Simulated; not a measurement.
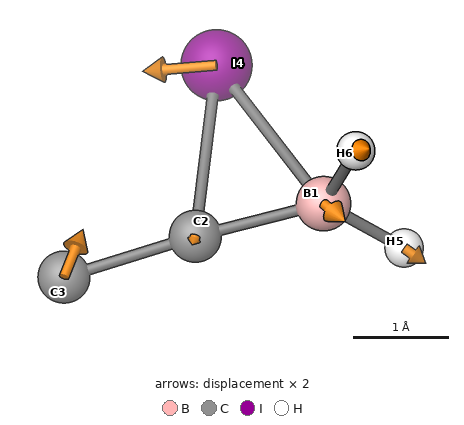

This is a relaxation of C2H2BI. The starting structure is drawn; orange arrows show the displacements, 2 times their true length. The two geometries are superimposed by the best rigid fit.

A ball-and-stick model, seen at a tilt.



Level of theory: RKS PBE-D4/def2-SVP. Set-up: force threshold 0.03 eV/Å; at most 250 steps.

**Describe the change and its energy.**

After 6 geometry steps the energy has fallen by 1.203 eV. Largest force component: 9.7 eV/Å at the start, 0.03 eV/Å at the end. The largest move after the best rigid fit is that of I4, 0.41 Å. By element the largest moves are I 0.41 Å, C 0.31 Å, B 0.19 Å, H 0.15 Å. Some distances before and after: C3–I4 2.901 → 2.410 Å, B1–I4 2.264 → 2.711 Å, C2–C3 1.458 → 1.311 Å, B1–C2 1.409 → 1.544 Å. Bond angles that change, for instance: C3–C2–I4 106.7° → 82.4°, B1–C2–I4 76.8° → 91.0°, H5–B1–H6 115.1° → 121.9°.

Cost: the run behind this (6 atoms in its input) took 9 s (wall time) on 2 threads of Arm Neoverse V2. The command was `dft run in.yaml --threads 2 --pin off --events-out ev --progress --plain --max-ram 4352MiB`. The host was shared, so the time is rough. The program was a development build.
